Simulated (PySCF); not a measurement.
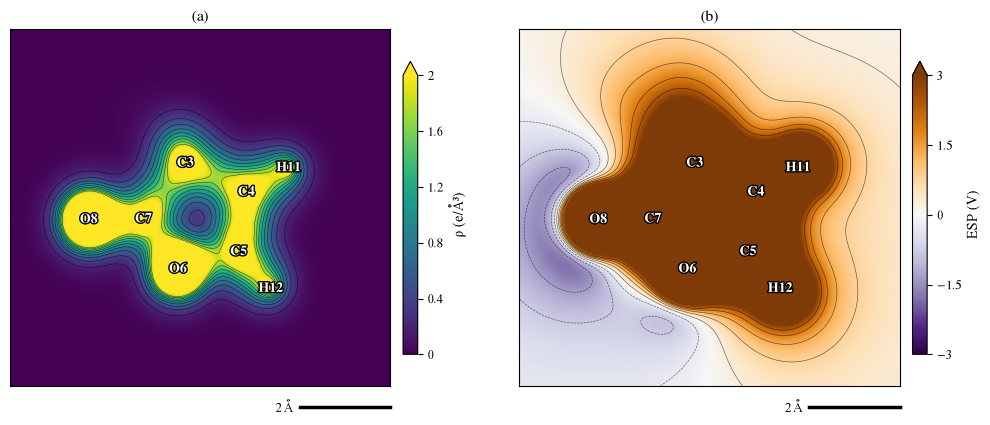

The picture shows: C$_{5}$H$_{4}$O$_{3}$. (a) total electron density; (b) molecular electrostatic potential on the plane of atoms C3, C7 and O8.

Geometry: GFN2-xTB.

Level of theory: PBE0/def2-SVPD, SCF density, gas phase in PySCF 2.14.0.

```xyz
12

O     2.3045   -0.6745    0.4361
C     1.2172   -1.1631    0.4009
C     0.0147   -0.5702   -0.3125
C     0.2247    0.7768   -0.9219
C    -0.5699    1.6365   -0.2973
O    -1.3479    1.0510    0.6753
C    -1.0740   -0.2660    0.7309
O    -1.5948   -1.0330    1.4813
H     0.9669   -2.1093    0.9122
H    -0.3556   -1.3271   -1.0106
H     0.9305    0.9857   -1.6986
H    -0.7152    2.6923   -0.4218
```

What does the map show?

Answer. Atoms in the plane: C, O and H. C–O (1.19 Å): ρ is about 3.4 e/Å³ halfway. C–C (1.33 Å): ρ at the midpoint is about 2.3 e/Å³. C–H (1.07 Å): the density is about 2 e/Å³ at the midpoint. C–O (1.35 Å): the density is about 2.4 e/Å³ at the midpoint, with its minimum of 2 e/Å³ about 0.5 Å from C. C–C (1.49 Å): the density is about 1.7 e/Å³ at the midpoint. Outside the dense part of the molecule the potential is most negative (−1.8 V) near O8.

Timing: the TDDFT PBE0/def2-SVPD run behind this (12 atoms in its input) needed 67 s of wall time on one thread of AMD EPYC, with a peak memory of 0.83 GiB. The host was shared with other jobs, which can slow a run.
